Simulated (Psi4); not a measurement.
**BH2F (SMILES BF) at MN15/6-311+G(d,p)**

Aim: the vertical singlet–triplet gap of BH2F at MN15/6-311+G**, from 2 runs. 

Program for the calculation: Psi4 1.11.

4 further runs of the same task are left out: 4 set aside as unsound or not needed. Runs told in other sessions of the task aren't counted.

## 1. Starting point

The species is BH2F (4 atoms), meant as a singlet with charge 0. As SMILES, `BF`. Geometry: relaxed at PBE0-D4/def2-TZVP.

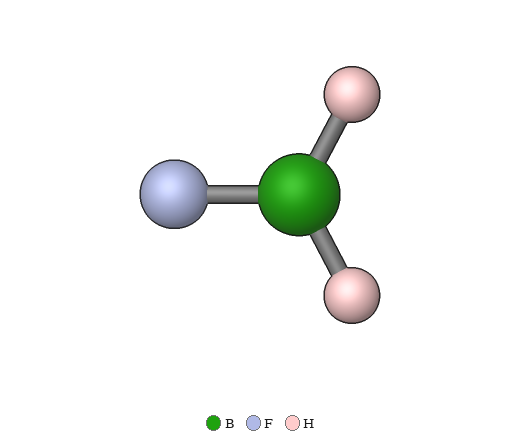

Viewed from a chosen angle; boron green, fluorine light blue, hydrogen pink.

## 2. The energy at MN15/6-311+G(d,p)

Input file calc.in:

```
memory 1.6 GB

molecule {
  0 1
  B     -0.027300    -0.004000    -0.030800
  F      1.061200    -0.296700     0.649900
  H     -1.012500    -0.649100     0.186200
  H      0.034200     0.889600    -0.825600
  units angstrom
  symmetry c1
}

set globals {
  basis 6-311+G**
  puream true
  scf_type pk
  dft_radial_points 250
  dft_spherical_points 1202
}

energy("mn15")
```

Command:

```
$ psi4 -i calc.in -o calc.out -n 1
```

calc.out, cut to the lines that bear on the results:

```text
[...]
  Running in c1 symmetry.
[...]
  Nuclear repulsion =   27.175758468175218
[...]
  Multiplicity = 1
[...]
  Nalpha       = 8
  Nbeta        = 8
[...]
    Number of basis functions: 56
[...]
   @RKS iter   1:  -125.79693338722758   -5.57944e-01   6.94555e-03 ADIIS/DIIS
[...]
   @RKS iter   7:  -125.84779917414916   -5.90980e-09   3.39843e-07 DIIS
[...]
    Orbital Energies [Eh]
    ---------------------
    Doubly Occupied:
       1A    -24.284040     2A     -6.759181     3A     -1.265042
       4A     -0.625283     5A     -0.543355     6A     -0.527617
       7A     -0.497659     8A     -0.372843
[...]
  @RKS Final Energy:  -125.84779917414916
   => Energetics <=
    Nuclear Repulsion Energy =             27.1757584681752178
    One-Electron Energy =                -227.2274209103429143
    Two-Electron Energy =                  82.9252934959492762
    DFT Exchange-Correlation Energy =      -8.7214302279307372
    Empirical Dispersion Energy =           0.0000000000000000
    VV10 Nonlocal Energy =                  0.0000000000000000
    Total Energy =                       -125.8477991741491593
[...]
 Multipole Moments:
 ------------------------------------------------------------------------------------
     Multipole            Electronic (a.u.)      Nuclear  (a.u.)        Total (a.u.)
 ------------------------------------------------------------------------------------
 L = 1.  Multiply by 2.5417464519 to convert [e a0] to [Debye]
 Dipole X            :          1.6244967           -1.8791707           -0.2546740
 Dipole Y            :         -0.4370108            0.5054210            0.0684102
 Dipole Z            :          1.0161196           -1.1752995           -0.1591799
 Magnitude           :                                                    0.3080211
[...]
```

Wall time 49 s (1 thread of Intel Xeon Platinum 8259CL at 2.50GHz (Skylake/Cascade Lake), shared host); peak memory 1.4 GiB.

## 3. The triplet

Input file job.inp:

```
memory 1600 MB

molecule {
  0 3
  B     -0.027300    -0.004000    -0.030800
  F      1.061200    -0.296700     0.649900
  H     -1.012500    -0.649100     0.186200
  H      0.034200     0.889600    -0.825600
  symmetry c1
}

set reference uks
set puream true
set scf_type pk
set dft_radial_points 250
set dft_spherical_points 1202
set maxiter 100

e, wfn = energy("mn15/6-311+G**", return_wfn=True)
```

Command:

```
$ psi4 -i job.inp -o job.out -n 1
```

job.out, cut to the lines that bear on the results:

```text
[...]
  Running in c1 symmetry.
[...]
  Nuclear repulsion =   27.175758468175218
[...]
  Multiplicity = 3
[...]
  Nalpha       = 9
  Nbeta        = 7
[...]
    Number of basis functions: 56
[...]
   @UKS iter   1:  -125.59067391869121   -3.51684e-01   6.15243e-03 ADIIS/DIIS
[...]
   @UKS iter   8:  -125.64058807563549   -1.81791e-08   4.86589e-07 DIIS
[...]
   @S^2 Observed:                2.002457440E+00
[...]
    Orbital Energies [Eh]
    ---------------------
    Alpha Occupied:
       1A    -24.315840     2A     -6.739682     3A     -1.288152
       4A     -0.653339     5A     -0.584653     6A     -0.554750
       7A     -0.548500     8A     -0.436935     9A     -0.174704
    Alpha Virtual:
      10A      0.043415    11A      0.060191    12A      0.070695
      13A      0.079954    14A      0.123692    15A      0.181860
      16A      0.195257    17A      0.298812    18A      0.307484
      19A      0.317850    20A      0.352662    21A      0.383533
      22A      0.406031    23A      0.461451    24A      0.503361
      25A      0.525957    26A      0.550016    27A      0.696239
[...]
  @UKS Final Energy:  -125.64058807563549
   => Energetics <=
    Nuclear Repulsion Energy =             27.1757584681752178
    One-Electron Energy =                -226.8068399198972998
    Two-Electron Energy =                  82.6704290728394824
    DFT Exchange-Correlation Energy =      -8.6799356967528869
    Empirical Dispersion Energy =           0.0000000000000000
    VV10 Nonlocal Energy =                  0.0000000000000000
    Total Energy =                       -125.6405880756354918
  UHF NO Occupations:
  HONO-2 :    7  A 1.9994448
  HONO-1 :    8  A 1.0000000
[...]
 Multipole Moments:
 ------------------------------------------------------------------------------------
     Multipole            Electronic (a.u.)      Nuclear  (a.u.)        Total (a.u.)
 ------------------------------------------------------------------------------------
 L = 1.  Multiply by 2.5417464519 to convert [e a0] to [Debye]
 Dipole X            :          1.6006830           -1.8791707           -0.2784877
 Dipole Y            :         -0.4304320            0.5054210            0.0749890
 Dipole Z            :          1.0010159           -1.1752995           -0.1742836
 Magnitude           :                                                    0.3369770
[...]
```

Run time: 87 s. Hardware: 1 thread of Intel Xeon Platinum 8259CL at 2.50GHz (Skylake/Cascade Lake), shared host; peak memory 1.4 GiB.

## 4. Outcome

At MN15/6-311+G**:

| quantity | value |
| --- | --- |
| singlet: total energy | -125.84780 Eh |
| singlet: dipole moment | 0.78 D |
| singlet: HOMO energy | -10.15 eV |
| singlet: LUMO energy | -0.75 eV |
| singlet: HOMO–LUMO gap | 9.40 eV |
| triplet: total energy | -125.64059 Eh |
| triplet: dipole moment | 0.86 D |
| triplet: HOMO energy (highest over α and β) | -4.75 eV |
| triplet: ⟨S²⟩ | 2.002 |
| vertical energy of the triplet above the singlet | 5.639 eV |

**Reading.** At this shape the triplet lies 5.64 eV (544 kJ/mol) above the singlet.
